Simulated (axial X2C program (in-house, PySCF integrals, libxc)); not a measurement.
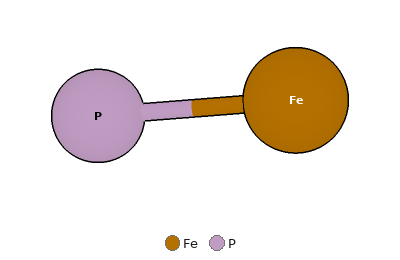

Figure 1. The molecule at the reference distance of 2.149 Å.

# FeP: relativistic diatomic calculation

System: FeP, single determinant with M_S = 3/2 and |Λ| = 1 (not the lowest found).
Method: PBE0, spin-free X2C-1e, Fe dyall-cv3z, P dyall-v3z (cores contracted) (axial X2C program (in-house, PySCF integrals, libxc)).

**Input**
```
{"zs": [26, 15], "q": 0, "bas": ["dyall-cv3z", "dyall-v3z"], "levels": ["PBE0", "HF", "TPSS"], "cc": true, "r0": 2.11, "thr": -2.0, "nmax": 90, "npts": 10, "nst": 2, "ntry": 6}
```

The line is the task of a batch: nuclear charges, charge, bases, the levels to run, a first guess of the distance and further settings. This report covers PBE0 without spin-orbit coupling. The log is that of the reference distance 2.149 Å.

The run was one of a batch that the task file lists, launched with:
```bash
python <driver script> task.json out
```

**Log**
```
spin-free X2C-1e  PBE0
basis functions 154  fitting functions 890  grid points 5080
iter        total energy     max residual
   1      -1614.032629602     6.11e-01
   2      -1614.444803878     1.20e-02
   3      -1614.446519829     9.44e-03
   4      -1614.447248519     4.51e-03
   5      -1614.447325084     3.19e-03
   6      -1614.447452491     4.47e-04
   7      -1614.447456015     3.08e-04
   8      -1614.447458606     1.11e-04
   9      -1614.447459454     3.82e-05
  10      -1614.447459503     1.75e-05
  11      -1614.447459521     7.04e-06
  12      -1614.447459522     2.52e-06
converged
one-electron -2421.23484107  Coulomb 789.88389191  exact exchange -19.37080556  xc functional -59.76065700  nuclear repulsion 96.03495219
```

**The points of the curve**

```csv
R (Å),E (hartree),"dipole (D; origin at the first atom, positive when the second is positive)",highest filled (eV),lowest empty (eV)
2.020,−1614.449165,−3.58,−5.42,−3.41
2.084,−1614.449340,−3.76,−5.36,−3.35
2.149,−1614.447460,−3.93,−5.30,−3.28
2.224,−1614.443393,−4.09,−5.22,−3.21
2.299,−1614.437952,−4.21,−5.15,−3.15
2.396,−1614.429750,−4.35,−5.07,−3.15
```

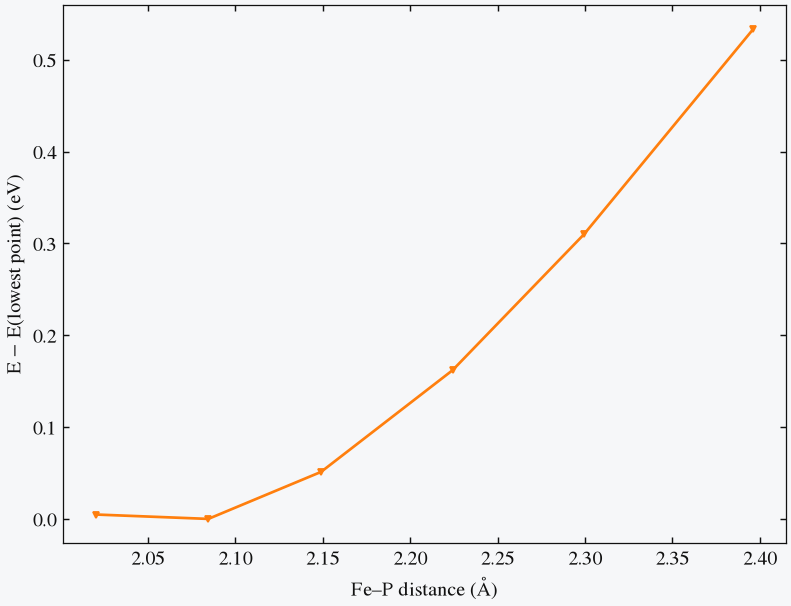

Figure 2. Energy at 6 bond lengths, for one set of occupations held fixed; the line joins the points. The lowest point is at 2.08 Å; the points are too few or too rough near it for spectroscopic constants. The lowest point lies 1.54 eV below Fe + P.

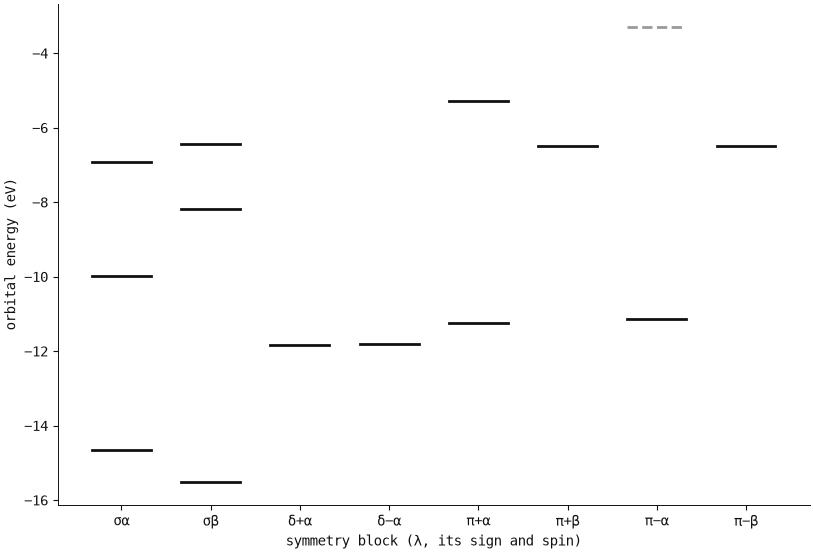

Figure 3. Orbital energies near the frontier at 2.15 Å, filled (solid) and empty (dashed); a label such as π−α means λ = −1 and α spin. The highest filled orbital (π+α; 79 % P p, 16 % Fe p) lies at −5.30 eV, the lowest empty one (π−α; 73 % P p, 24 % Fe p) at −3.28 eV.

**Summary**

- outcome: converged
- largest ⟨S²⟩ along the curve: 4.75
- hardware: 1 thread of INTEL XEON PLATINUM @ 2.30GHz (Emerald Rapids), 24 GiB of memory available, shared host
- wall time: 2.5 s
- peak memory: 0.79 GiB

**Notes**

⟨S²⟩ reaches 4.75 where a pure state of this multiplicity has 3.75, so the determinant is spin-contaminated. Limits: 6 of the 10 points asked for were kept.
